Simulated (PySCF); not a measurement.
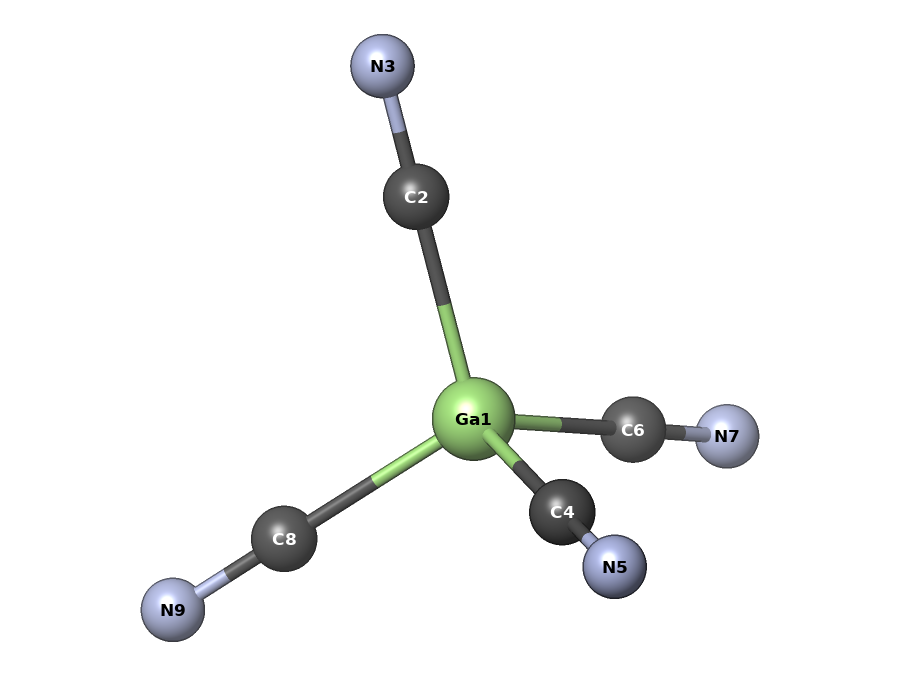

Charge −1, singlet. The geometry was computed by an optimisation with PBE0-D3(BJ)/def2-SVP. No frequency run is at hand to confirm it as a minimum. Level of theory: PBE/pcJ-1 (pcSseg-1 on Ga) indirect spin-spin coupling, non-relativistic, gas phase (PySCF 2.14.0). Isotopes: 13C, 15N.

Give the spin–spin coupling constants of these pairs, with the number of bonds between them: C2/N3, C4/N5, C6/N7, C8/N9, C2/C6, C2/C8, C2/C4, C4/C6, C4/C8.

| pair | bonds apart | J (Hz) |
| --- | --- | --- |
| C2, N3 | 1 | −6.0 |
| C4, N5 | 1 | −6.0 |
| C6, N7 | 1 | −6.0 |
| C8, N9 | 1 | −6.0 |
| C2, C6 | 2 | 8.9 |
| C2, C8 | 2 | 8.9 |
| C2, C4 | 2 | 8.9 |
| C4, C6 | 2 | 8.9 |
| C4, C8 | 2 | 8.9 |

The PBE/pcJ-1 Ga:pcSseg-1 indirect spin-spin coupling run behind this (9 atoms in its input) took 38 s (wall time) on one thread of Intel Xeon 6975P-C, with a peak memory of 1.1 GiB. The host was shared with other jobs.
